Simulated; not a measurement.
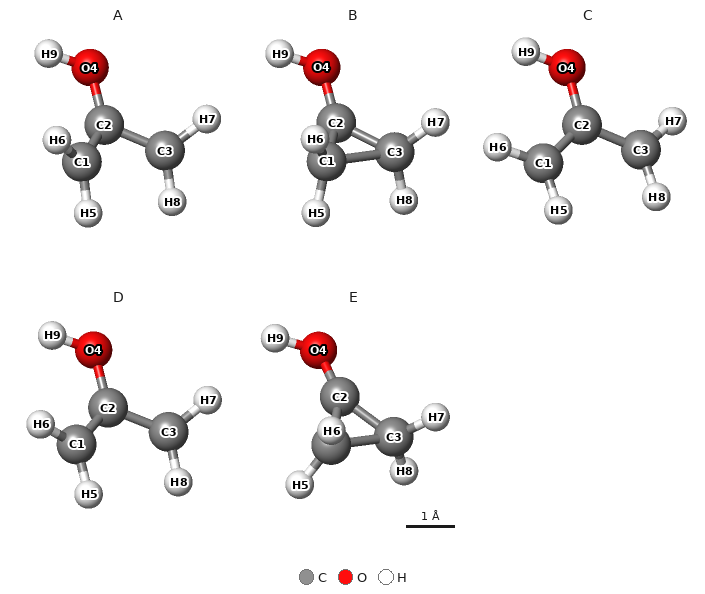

5 geometries from one relaxation of C3H5O (charge +1), in shuffled order. A ball-and-stick model, seen at a tilt.

The calculation used RKS PBE0-D4/def2-TZVP. (force threshold 0.005 eV/Å; at most 200 steps)

### Order the frames from highest to lowest energy.

C, D, A, B, E. They are steps 0, 10, 15, 18, 34, at +0.268 eV, +0.229 eV, +0.190 eV, +0.097 eV relative to the last. Over 29 accepted moves (34 points after the start) the energy falls by 0.268 eV. Largest force component: 0.64 eV/Å at the start, 0.0025 eV/Å at the end. The line search rejected the trial steps at points 5, 11, 20, 26, 33 of the run. The largest move after the best rigid fit is that of H6, 1.59 Å. By element the largest moves are H 1.59 Å, O 0.52 Å, C 0.48 Å. Near-neighbour distances that change, for instance: C1–C3 2.389 → 1.559 Å, C2–O4 1.311 → 1.248 Å, C1–C2 1.396 → 1.426 Å, C2–C3 1.400 → 1.417 Å. Bond angles that change, for instance: C1–C2–C3 117.5° → 66.5°, C3–C2–O4 117.8° → 143.6°, C1–C2–O4 124.7° → 149.9°. The run took 99 s on 2 threads of Arm Neoverse V1 (shared host).
